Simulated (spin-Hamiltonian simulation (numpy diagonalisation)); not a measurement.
# Zeeman diagram of a silicon-centred radical

Levels of a spin Hamiltonian for a silicon-centred radical with the field along x. Spin S = 1/2; g⊥ = 2.0043 and g∥ = 2.0013; A⊥(²⁹Si) = −783 MHz and A∥(²⁹Si) = −935 MHz.

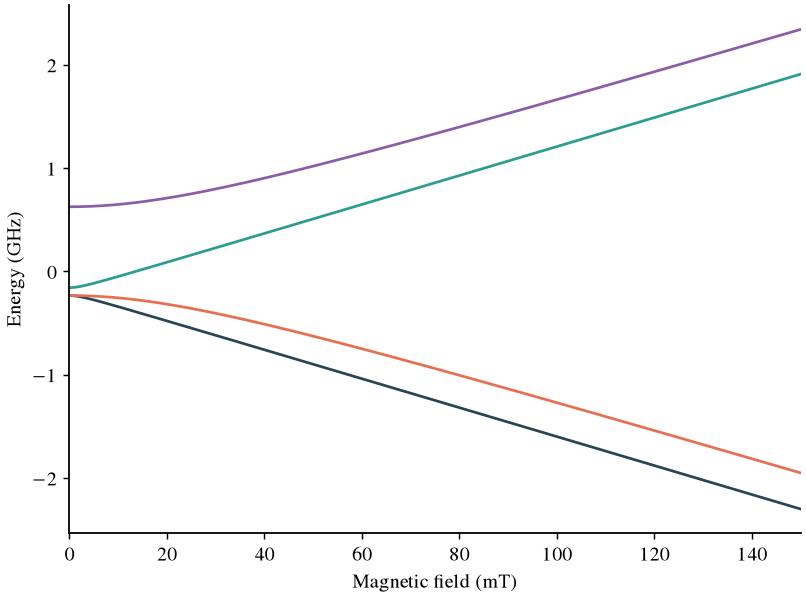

The diagram has 4 levels: 2S + 1 = 2 for the electron spin times 2I + 1 = 2 for the ²⁹Si nucleus. At zero field they fall into three groups between 0 and 859 MHz above the lowest. The splitting comes from the hyperfine coupling alone. Towards strong fields the slopes approach ±g μ_B/2h = ±14.0 GHz/T. Within each bundle neighbouring levels end up about |A|/2 = 392 MHz apart, with A the hyperfine coupling along x.

Values given without a source come from calculations.
